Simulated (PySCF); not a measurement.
# One shape, several levels: SeF (Selenium monofluoride)

Wanted: a comparison of 6 runs (U-wB97M-V/aug-cc-pVTZ, UB2PLYP/aug-cc-pVTZ, UB3LYP/aug-cc-pVTZ, UBHLYP/aug-cc-pVTZ, UM06-L/aug-cc-pVTZ, UTPSS/aug-cc-pVTZ) of SeF (Selenium monofluoride). Input form: a Python script.

The results are computed with PySCF 2.14.0.

8 further runs of the same task are left out: 8 set aside as unsound or not needed.

### Step 1. The structure to begin with

SeF has 2 atoms, charge 0, and is taken as a doublet. SMILES: `F[Se]`. Geometry: relaxed at PBE0-D4/def2-TZVP.

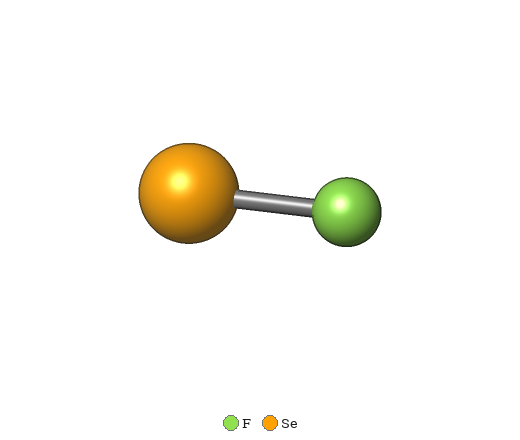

Viewed from a chosen angle; fluorine green, selenium orange.

### Step 2. A single-point energy at U-wB97M-V/aug-cc-pVTZ (run 1)

Contents of job.py:

```python
from pyscf import gto, dft

mol = gto.Mole()
mol.atom = '''
F    0.000000   0.000000   0.035070
Se   0.000000   0.000000   1.772540
'''
mol.verbose = 4
mol.charge = 0
mol.max_memory = 1860
mol.spin = 1
mol.basis = 'aug-cc-pvtz'
mol.build()

calc0 = dft.UKS(mol)
calc0.xc = 'wb97m-v'
calc0.grids.level = 5
calc0.nlcgrids.level = 1
calc0.conv_tol = 1e-10
calc0.kernel()
if not calc0.converged:
    calc0 = calc0.newton().run(calc0.mo_coeff, calc0.mo_occ)

e_tot = calc0.e_tot
print('E = %.10f Eh' % e_tot)
```

Command:

```bash
$ OMP_NUM_THREADS=1 python job.py
```

Log:

```text
PySCF version 2.14.0

[INPUT] num. atoms = 2
[INPUT] num. electrons = 43
[INPUT] charge = 0
[INPUT] spin (= nelec alpha-beta = 2S) = 1
[INPUT] symmetry False subgroup None
[INPUT] Mole.unit = angstrom
[INPUT] Symbol           X                Y                Z      unit          X                Y                Z       unit  Magmom
[INPUT]  1 F      0.000000000000   0.000000000000   0.035070000000 AA    0.000000000000   0.000000000000   0.066272695188 Bohr   0.0
[INPUT]  2 Se     0.000000000000   0.000000000000   1.772540000000 AA    0.000000000000   0.000000000000   3.349615144837 Bohr   0.0

nuclear repulsion = 93.1977107757371
number of shells = 27
number of NR pGTOs = 185
number of NR cGTOs = 105
basis = aug-cc-pvtz
ecp = {}

[... 43 lines left out ...]
WARN: beta  nocc = 21  HOMO -0.257143759878809 >= LUMO -0.257143759878802
[... 1 line left out ...]
WARN: HOMO -0.2571437598788 >= LUMO -0.257143759878802
[... 50 lines left out ...]
converged SCF energy = -2501.27306553012  <S^2> = 0.75271677  2S+1 = 2.0027149
E = -2501.2730655301 Eh
```

Wall time 71 s (1 thread of Arm Neoverse V1, shared host); peak memory 0.57 GiB.

### Step 3. The energy at UB2PLYP/aug-cc-pVTZ (run 2)

Contents of job.py:

```python
from pyscf import gto, dft, mp

system = gto.Mole()
system.atom = 'F 0.000000 -0.000000 0.035070; Se -0.000000 0.000000 1.772540'
system.spin = 1
system.charge = 0
system.max_memory = 1860
system.basis = 'aug-cc-pvtz'
system.verbose = 3
system.build()

mf = dft.UKS(system)
mf.xc = '0.53*HF + 0.47*B88, 0.73*LYP'
mf.conv_tol = 1e-10
mf.grids.level = 5
mf.kernel()
if not mf.converged:
    mf = mf.newton().run(mf.mo_coeff, mf.mo_occ)

pt = mp.MP2(mf, frozen=10).run()
e_final = mf.e_tot + 0.27 * pt.e_corr
print('PT2 part  %.8f' % (0.27 * pt.e_corr))
print('Final energy', e_final)
```

Command:

```bash
$ OMP_NUM_THREADS=1 python job.py
```

Log:

```text
WARN: HOMO -0.242782639666552 >= LUMO -0.24278263966655

converged SCF energy = -2500.84014208751  <S^2> = 0.75578396  2S+1 = 2.0057756
E(UMP2) = -2501.3919827904  E_corr = -0.551840702889073
E(SCS-UMP2) = -2501.37023773719  E_corr = -0.530095649674466
PT2 part  -0.14899699
Final energy -2500.989139077293
```

Wall time 23 s (1 thread of Arm Neoverse V1, shared host); peak memory 0.52 GiB.

Runs 3 to 5 aren't shown in full; the table further down has their settings and results.

### Step 4. The energy at UTPSS/aug-cc-pVTZ (run 6)

Contents of input.py:

```python
from pyscf import gto, dft

mol = gto.M(
    atom='F 0.000000 -0.000000 0.035070; Se -0.000000 0.000000 1.772540',
    max_memory=1860,
    charge=0,
    verbose=3,
    spin=1,
    basis='aug-cc-pvtz',
)

myscf = dft.UKS(mol, xc='tpss')
myscf.grids.level = 5
myscf.conv_tol = 1e-10
myscf.kernel()
if not myscf.converged:
    myscf = myscf.newton().run(myscf.mo_coeff, myscf.mo_occ)

e_tot = myscf.e_tot
print(f'total energy: {e_tot:.8f} hartree')
```

Command:

```bash
$ OMP_NUM_THREADS=1 python input.py
```

Log:

```text
WARN: HOMO -0.233439482799809 >= LUMO -0.233439482799806

converged SCF energy = -2501.36756503197  <S^2> = 0.75313699  2S+1 = 2.0031345
total energy: -2501.36756503 hartree
```

Wall time 51 s (1 thread of Arm Neoverse V1, shared host); peak memory 0.57 GiB.

### Step 5. All runs side by side

| run | level | nlc grid | frozen core orbitals | energy (Eh) | dipole moment (D) | HOMO energy (eV) | LUMO energy (eV) | wall time |
| --- | --- | --- | --- | --- | --- | --- | --- | --- |
| 1 | U-wB97M-V/aug-cc-pVTZ | 1 | – | -2501.273066 | 1.43 | -9.26 | -2.39 | 71 s |
| 2 | UB2PLYP/aug-cc-pVTZ | – | 10 | -2500.989139 | 1.57 | -8.14 | -3.08 | 23 s |
| 3 | UB3LYP/aug-cc-pVTZ | – | – | -2501.465855 | 1.37 | -6.83 | -4.91 | 25 s |
| 4 | UBHLYP/aug-cc-pVTZ | – | – | -2501.380172 | 1.58 | -8.21 | -3.52 | 28 s |
| 5 | UM06-L/aug-cc-pVTZ | – | – | -2501.330249 | 1.31 | -5.80 | -5.24 | 52 s |
| 6 | UTPSS/aug-cc-pVTZ | – | – | -2501.367565 | 1.16 | -5.88 | -5.46 | 51 s |

### Step 6. Results

| quantity | value |
| --- | --- |
| run 6: total energy | -2501.36757 Eh |
| run 6: dipole moment | 1.16 D |
| run 6: HOMO energy (highest over α and β) | -5.88 eV |
| run 6: LUMO energy (lowest over α and β) | -5.46 eV |
| run 6: ⟨S²⟩ | 0.753 |

**Reading.** The dipole moment (its size) runs from 1.16 D (UTPSS/aug-cc-pVTZ) to 1.58 D (UBHLYP/aug-cc-pVTZ). Totals of different functionals can't be ranked against each other. All runs together took 4.2 min, the longest 71 s.
